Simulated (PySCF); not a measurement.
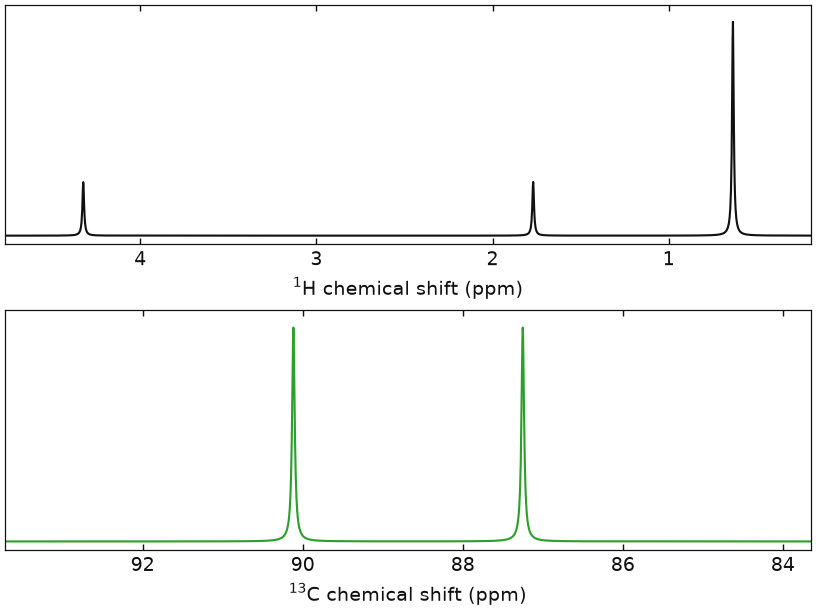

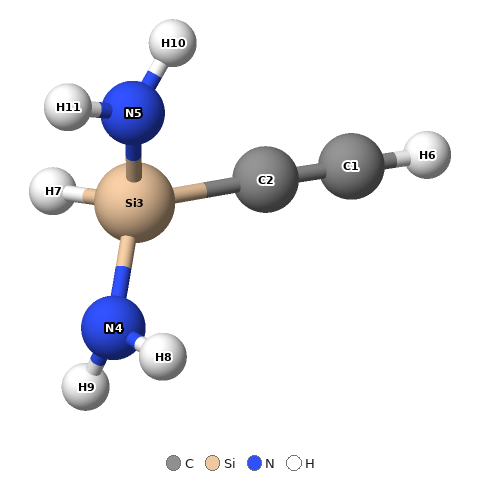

Spectrum and numbered structure of C₂H₆N₂Si, SMILES C#C[SiH](N)N. GIAO shifts, WP04/pcSseg-2, PySCF, at a PBE0-D3(BJ)/def2-SVP geometry (no frequency check), against TMS for ¹H and TMS for ¹³C computed at the same level. Gas phase, fully decoupled, line heights follow the number of nuclei, widths are arbitrary (no quadrupolar broadening); values of one conformer, averaged over nuclei that symmetry, rotation about single bonds or inversion at nitrogen exchange, these motions taken as fast. Protons on N, O or S are those of the isolated molecule, without hydrogen bonds to neighbours or exchange.

Which ¹H nuclei are the least shielded, and which the most?

Answer. Least shielded: H7 at 4.32 ppm. Most shielded: H8, H9, H10 and H11 at 0.64 ppm.

Assign the ¹³C signals to the numbered atoms.

Answer.
```
δ (ppm)  nuclei  atoms
   90.1       1     C1
   87.3       1     C2
```

Cost: the WP04/pcSseg-2 NMR shielding run behind this (11 atoms in its input) took 26 s (wall time) on one thread of Arm Neoverse V1, with a peak memory of 1 GiB. The host was shared with other jobs.
